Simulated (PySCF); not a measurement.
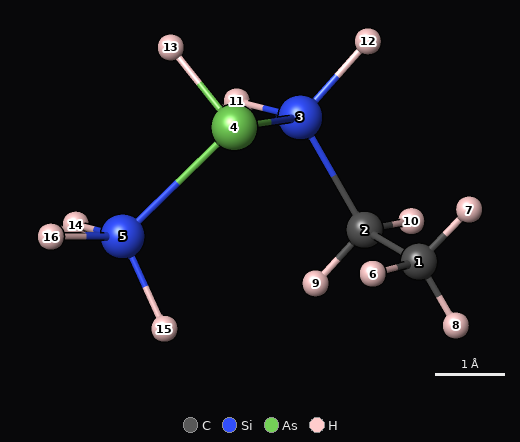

*The structure (ball-and-stick view, seen at a tilt; atoms are numbered from 1 in the order of the input).*

Bond lengths as drawn: As–H 1.50 Å, As–Si 2.32 Å, C–C 1.52 Å, C–H 1.09 Å, C–Si 1.91 Å and H–Si 1.47 to 1.48 Å.

## Run report: C₂H₁₁AsSi₂, excited-state calculation

System: C₂H₁₁AsSi₂.
Method: TDDFT revPBE/def2-SVPD, vertical, gas phase, core orbitals frozen in the response (PySCF 2.14.0).

The geometry comes from this level: GFN2-xTB. It belongs to a series of runs on one base structure; here: revPBE/def2-SVPD; 6 states; conv 1e-06.

## The input
```
{"job": {"kind": "uv", "xc": "revPBE", "basis": "def2-SVPD", "nstates": 6, "ntriplets": 2, "tda": false, "scf": {"conv": 1e-06}}, "charge": 0, "multiplicity": 1}
C     -2.024153     0.564458     0.636757
C     -1.382660     0.048330    -0.642710
Si    -0.152832    -1.367855    -0.291701
As     1.106263    -0.789214     1.575032
Si     2.340461     0.918207     0.605581
H     -1.260192     0.952172     1.317674
H     -2.560156    -0.235650     1.146132
H     -2.729805     1.368432     0.431736
H     -0.866159     0.870073    -1.142519
H     -2.161303    -0.290762    -1.325448
H      0.596529    -1.626968    -1.536027
H     -0.930999    -2.592407    -0.020012
H      2.149323    -1.831652     1.284207
H      2.814985     0.661002    -0.762022
H      1.529156     2.144116     0.555428
H      3.523943     1.216662     1.423965
```

The first line tells a small driver script what to run in PySCF; the rest is the geometry in Å.

Command:
```bash
OMP_NUM_THREADS=1 python <driver script> task.json out
```

## The program's output
```
final grid: 118440 points
cycle   1  E = -2896.8029265972  dE = -7.336e-01  |g| = 5.048e-01  |ddm| = 5.034e+00
cycle   2  E = -2896.7159066813  dE =  8.702e-02  |g| = 7.389e-01  |ddm| = 1.525e+00
cycle   3  E = -2896.8628970671  dE = -1.470e-01  |g| = 1.122e-01  |ddm| = 9.888e-01
cycle   4  E = -2896.8662857505  dE = -3.389e-03  |g| = 2.323e-02  |ddm| = 2.129e-01
cycle   5  E = -2896.8664222306  dE = -1.365e-04  |g| = 1.075e-02  |ddm| = 5.250e-02
cycle   6  E = -2896.8664607512  dE = -3.852e-05  |g| = 1.563e-03  |ddm| = 1.879e-02
cycle   7  E = -2896.8664613018  dE = -5.505e-07  |g| = 4.322e-04  |ddm| = 3.884e-03
converged SCF energy = -2896.8664613018

Static polarisability (au): isotropic 116.891, principal 105.408 111.842 133.424

Singlet excitations
state   eV       nm        f      main configurations
  1   5.5061    225.2   0.01503   H->L 0.95
  2   5.7641    215.1   0.03850   H->L+1 0.58, H->L+2 0.40
  3   5.9968    206.8   0.04476   H->L+2 0.50, H->L+1 0.34
  4   6.1982    200.0   0.00109   H->L+4 0.88
  5   6.3000    196.8   0.03843   H->L+3 0.69
  6   6.4135    193.3   0.01627   H-1->L 0.72, H-2->L 0.12, H->L+3 0.09

Triplet excitations (Tamm-Dancoff, eV): 5.0722 5.2628
```

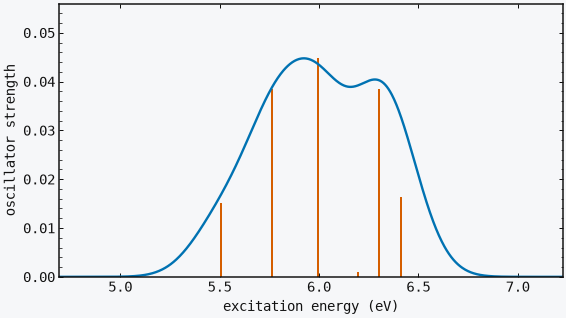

*Computed excitations as sticks (degenerate states added up, dark ones marked on the axis), with a Gaussian envelope of 0.35 eV full width at half maximum, scaled to the tallest.*

Of the 6 states the lowest lies at 5.51 eV (f = 0.015); the strongest line is at 6.00 eV, or 207 nm (f = 0.045).

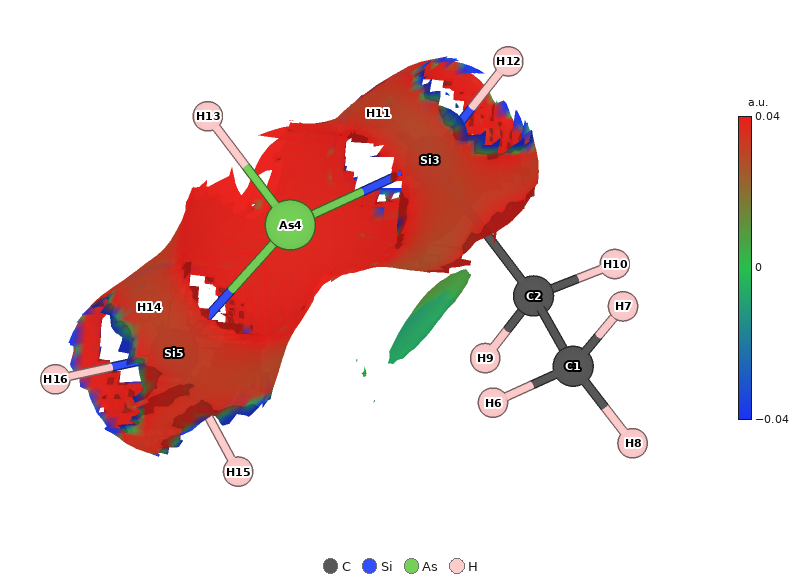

*Non-covalent interaction (NCI) plot: the surface where the reduced density gradient is 0.6, for densities under 0.05 a.u., coloured by sign(λ₂)ρ; seen face on.*

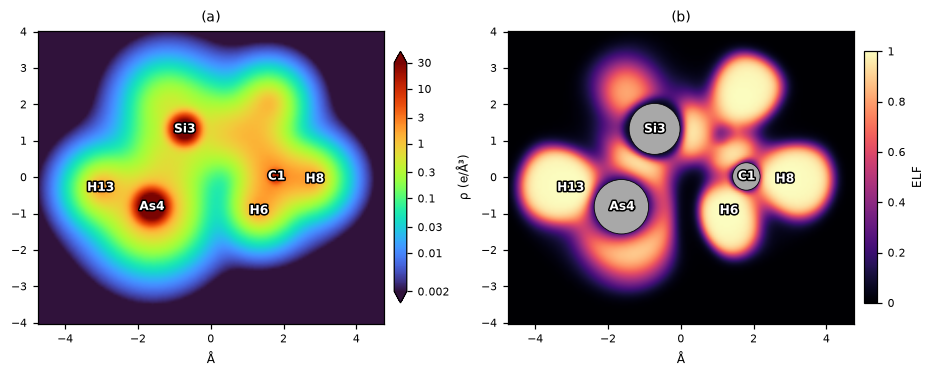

*(a) electron density; (b) ELF on the plane of atoms Si3, As4 and H13. Grey discs, where drawn, cover atomic cores.*

Si–As (2.32 Å): ρ at the midpoint is about 0.66 e/Å³; the ELF peaks at about 0.95 between the atoms, which marks a shared electron pair.

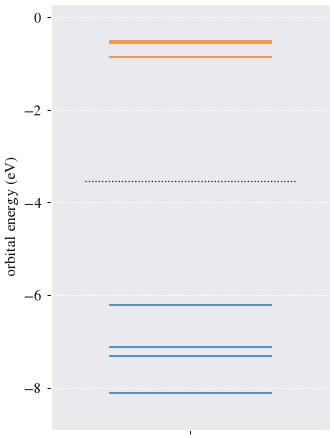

*Orbital energies near the frontier; the dotted line parts filled from empty levels, and levels within 0.02 eV of each other stand side by side.*

Highest filled −6.21 eV, lowest empty −0.85 eV, 5.36 eV apart.

## Summary

```json
{"quantity": "outcome", "value": "converged"}
{"quantity": "total energy", "value": "−2896.866461 hartree"}
{"quantity": "HOMO", "value": "−6.21 eV"}
{"quantity": "LUMO", "value": "−0.85 eV"}
{"quantity": "dipole moment", "value": "0.62 D"}
{"quantity": "mean polarisability", "value": "116.89 a.u."}
{"quantity": "lowest singlet excitation", "value": "5.51 eV"}
{"quantity": "hardware", "value": "1 CPU thread, shared host"}
{"quantity": "wall time", "value": "39 s"}
{"quantity": "peak memory", "value": "0.74 GiB"}
```

## Remarks

Settings chosen away from the usual ones: revPBE/def2-SVPD; 6 states; conv 1e-06. Spin–orbit coupling is left out, which matters for the heavy atoms.

Hardware used: one thread of Arm Neoverse V1. The machine was shared with other jobs.
